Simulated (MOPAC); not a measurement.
**Single-point calculation of Ge₂H₄S₂O₂**

The run: single-point calculation of Ge₂H₄S₂O₂. Method and program: AM1, closed shell, COSMO solvent benzene (MOPAC 23.2.5).

The geometry: force field.

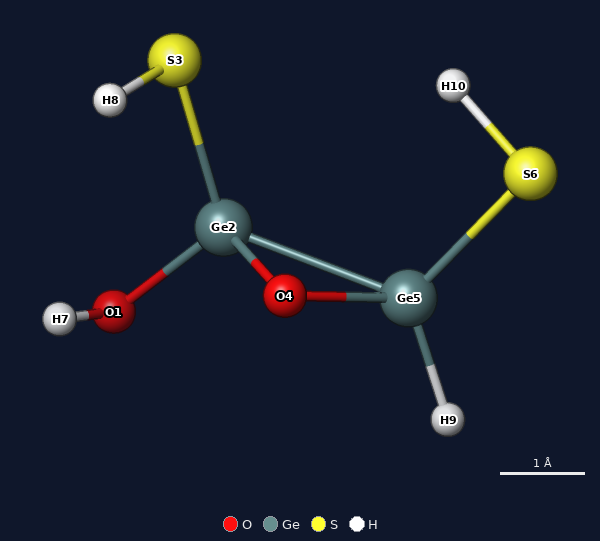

*The structure (ball-and-stick view, seen at a tilt; atoms are numbered from 1 in the order of the input). Sticks mark near contacts.*

Input file (ge2h4o2s2.mop)
```
AM1 MOZYME 1SCF PL EPS=2.27 AUX(PRECISION=9) THREADS=1
energy of Ge2H4O2S2
[OH][Ge]1([SH])[O][GeH]1[SH]
O      0.045600    -2.405700     0.961800
Ge     0.371600    -0.714200     0.370000
S      2.226300    -0.403000    -0.777700
O     -0.914800    -0.115900    -0.629400
Ge    -1.199000     1.062700     0.665500
S     -0.489900     3.071700    -0.013000
H      0.012700    -2.912600     0.133200
H      1.809700    -1.114100    -1.872300
H     -2.597100     0.902900     1.364500
H      0.818100     2.576900    -0.199600
```

Hardware: 1 thread of Arm Neoverse N1, 98 GiB of memory available, shared host.

Launched with:
```bash
mopac ge2h4o2s2.mop
```

The program's output
```
MOPAC v23.2.5
AM1 CALCULATION RESULTS

 *  AM1        - The AM1 Hamiltonian to be used
 *  MOZYME     - USE LOCALIZED M.O.s IN SOLVING THE SCF EQUATIONS
 *  EPS=2.27   - USE COSMO IMPLICIT SOLVATION MODEL
 *  1SCF       - DO 1 SCF AND THEN STOP
 *  THREADS=1  - MULTI-THREADING NOT USED
 *  AUX        - OUTPUT AUXILIARY INFORMATION
 *  PL         - MONITOR CONVERGENCE IN DENSITY MATRIX
AM1 MOZYME 1SCF PL EPS=2.27 AUX(PRECISION=9) THREADS=1
 energy of Ge2H4O2S2
 [OH][Ge]1([SH])[O][GeH]1[SH]
   ATOM   CHEMICAL          X               Y               Z
  NUMBER   SYMBOL      (ANGSTROMS)     (ANGSTROMS)     (ANGSTROMS)

     1       O          0.04560000  *  -2.40570000  *   0.96180000  *
     2      Ge          0.37160000  *  -0.71420000  *   0.37000000  *
     3       S          2.22630000  *  -0.40300000  *  -0.77770000  *
     4       O         -0.91480000  *  -0.11590000  *  -0.62940000  *
     5      Ge         -1.19900000  *   1.06270000  *   0.66550000  *
     6       S         -0.48990000  *   3.07170000  *  -0.01300000  *
     7       H          0.01270000  *  -2.91260000  *   0.13320000  *
     8       H          1.80970000  *  -1.11410000  *  -1.87230000  *
     9       H         -2.59710000  *   0.90290000  *   1.36450000  *
    10       H          0.81810000  *   2.57690000  *  -0.19960000  *

          CARTESIAN COORDINATES

    NO.       ATOM           X           Y           Z

     1         O          0.0456     -2.4057      0.9618
     2        Ge          0.3716     -0.7142      0.3700
     3         S          2.2263     -0.4030     -0.7777
     4         O         -0.9148     -0.1159     -0.6294
     5        Ge         -1.1990      1.0627      0.6655
     6         S         -0.4899      3.0717     -0.0130
     7         H          0.0127     -2.9126      0.1332
     8         H          1.8097     -1.1141     -1.8723
     9         H         -2.5971      0.9029      1.3645
    10         H          0.8181      2.5769     -0.1996

           Empirical Formula: H4 O2 Ge2 S2  =    10 atoms

      MOLECULAR POINT GROUP   :   C1

          NO CHARGES FOUND.

          COMPUTED CHARGE ON SYSTEM: +0

 PLS ESCF USING THE OLD LMOs:      700.763167 KCAL/MOL

 ITER.      1 PLS= 0.833E+01           ENERGY      73.68568 DELTAE   73.6856835
 ITER.      2 PLS= 0.259E+01           ENERGY     -42.65897 DELTAE -116.3446500
 ITER.      3 PLS= 0.126E+01           ENERGY    -101.46796 DELTAE  -58.8089940
 ITER.      4 PLS= 0.911E+00           ENERGY     -80.99687 DELTAE   20.4710919
 ITER.      5 PLS= 0.445E+00           ENERGY     -83.87865 DELTAE   -2.8817808
 ITER.      6 PLS= 0.314E+00           ENERGY     -90.94607 DELTAE   -7.0674232
 ITER.      7 PLS= 0.505E+00           ENERGY     -86.46617 DELTAE    4.4799000
 ITER.      8 PLS= 0.101E+00           ENERGY     -86.68008 DELTAE   -0.2139117
 ITER.      9 PLS= 0.830E-01           ENERGY     -87.78435 DELTAE   -1.1042618
 ITER.     10 PLS= 0.181E+00           ENERGY     -86.99641 DELTAE    0.7879317
 ITER.     11 PLS= 0.239E-01           ENERGY     -87.01141 DELTAE   -0.0149930
 ITER.     12 PLS= 0.146E-01           ENERGY     -87.01893 DELTAE   -0.0075272
 ITER.     13 PLS= 0.987E-02           ENERGY     -87.02387 DELTAE   -0.0049307

 -------------------------------------------------------------------------------
 AM1 MOZYME 1SCF PL EPS=2.27 AUX(PRECISION=9) THREADS=1
 energy of Ge2H4O2S2
 [OH][Ge]1([SH])[O][GeH]1[SH]

     1SCF WAS SPECIFIED, SO BFGS WAS NOT USED
     SCF FIELD WAS ACHIEVED

                              AM1 CALCULATION

          FINAL HEAT OF FORMATION =        -87.02387 KCAL/MOL =    -364.10785 KJ/MOL
          VAN DER WAALS AREA      =        168.98 SQUARE ANGSTROMS

          DIELECTRIC ENERGY       =         -0.29593 EV
          COSMO AREA              =        168.98 SQUARE ANGSTROMS
          COSMO VOLUME            =        173.92 CUBIC ANGSTROMS

          NO. OF FILLED LEVELS    =         18
          MOLECULAR WEIGHT        =        245.3304         POINT GROUP:  C1

          MOLECULAR DIMENSIONS (Angstroms)

            Atom       Atom       Distance
            H     7    S     6     6.00715
            H     9    H     8     5.35523
            S     3    O     4     1.78294

          SCF CALCULATIONS        =          1

          WALL-CLOCK TIME         =      0.023 SECONDS
          COMPUTATION TIME        =      0.021 SECONDS

   ATOM   CHEMICAL          X               Y               Z
  NUMBER   SYMBOL      (ANGSTROMS)     (ANGSTROMS)     (ANGSTROMS)

     1       O          0.04560000  *  -2.40570000  *   0.96180000  *
     2      Ge          0.37160000  *  -0.71420000  *   0.37000000  *
     3       S          2.22630000  *  -0.40300000  *  -0.77770000  *
     4       O         -0.91480000  *  -0.11590000  *  -0.62940000  *
     5      Ge         -1.19900000  *   1.06270000  *   0.66550000  *
     6       S         -0.48990000  *   3.07170000  *  -0.01300000  *
     7       H          0.01270000  *  -2.91260000  *   0.13320000  *
     8       H          1.80970000  *  -1.11410000  *  -1.87230000  *
     9       H         -2.59710000  *   0.90290000  *   1.36450000  *
    10       H          0.81810000  *   2.57690000  *  -0.19960000  *

                             CARTESIAN COORDINATES

   1    O        0.045600000    -2.405700000     0.961800000
   2   Ge        0.371600000    -0.714200000     0.370000000
   3    S        2.226300000    -0.403000000    -0.777700000
   4    O       -0.914800000    -0.115900000    -0.629400000
   5   Ge       -1.199000000     1.062700000     0.665500000
   6    S       -0.489900000     3.071700000    -0.013000000
   7    H        0.012700000    -2.912600000     0.133200000
   8    H        1.809700000    -1.114100000    -1.872300000
   9    H       -2.597100000     0.902900000     1.364500000
  10    H        0.818100000     2.576900000    -0.199600000

           Empirical Formula: H4 O2 Ge2 S2  =    10 atoms

              NET ATOMIC CHARGES AND DIPOLE CONTRIBUTIONS

  ATOM NO.   TYPE          CHARGE      No. of ELECS.   s-Pop       p-Pop
    1          O          -0.532651        6.5327     1.88715     4.64550
    2         Ge           0.895496        3.1045     0.83410     2.27041
    3          S          -0.438472        6.4385     1.92243     4.51604
    4          O          -0.669302        6.6693     1.90079     4.76851
    5         Ge           0.642891        3.3571     0.89449     2.46262
    6          S          -0.375211        6.3752     1.92878     4.44643
    7          H           0.213515        0.7865     0.78648
    8          H           0.135636        0.8644     0.86436
    9          H          -0.013012        1.0130     1.01301
   10          H           0.141110        0.8589     0.85889
 DIPOLE           X         Y         Z       TOTAL
 POINT-CHG.    -1.177     0.027     3.567     3.756
 HYBRID        -0.205    -2.235    -2.720     3.527
 SUM           -1.382    -2.208     0.846     2.739

          ATOMIC ORBITAL ELECTRON POPULATIONS

     Atom    s        px        py        pz
    1  O   1.88715   1.94028   1.35468   1.35054
    2 Ge   0.83410   0.68400   0.76283   0.82357
    3  S   1.92243   1.43536   1.73474   1.34594
    4  O   1.90079   1.62537   1.57687   1.56627
    5 Ge   0.89449   0.96818   0.71899   0.77545
    6  S   1.92878   1.24127   1.29834   1.90682
    7  H   0.78648
    8  H   0.86436
    9  H   1.01301
   10  H   0.85889

 *                    *
 * JOB ENDED NORMALLY *
 *                    *

 TOTAL JOB TIME:             0.03 SECONDS

 == MOPAC DONE ==
```

Summary

| quantity | value |
| --- | --- |
| outcome | converged |
| heat of formation | −87.02 kcal/mol |
| basis functions | 28 |
| peak memory | 0.11 GiB |

Notes

Settings chosen away from the usual ones: mozyme. MOPAC's energies along a path are heats of formation.
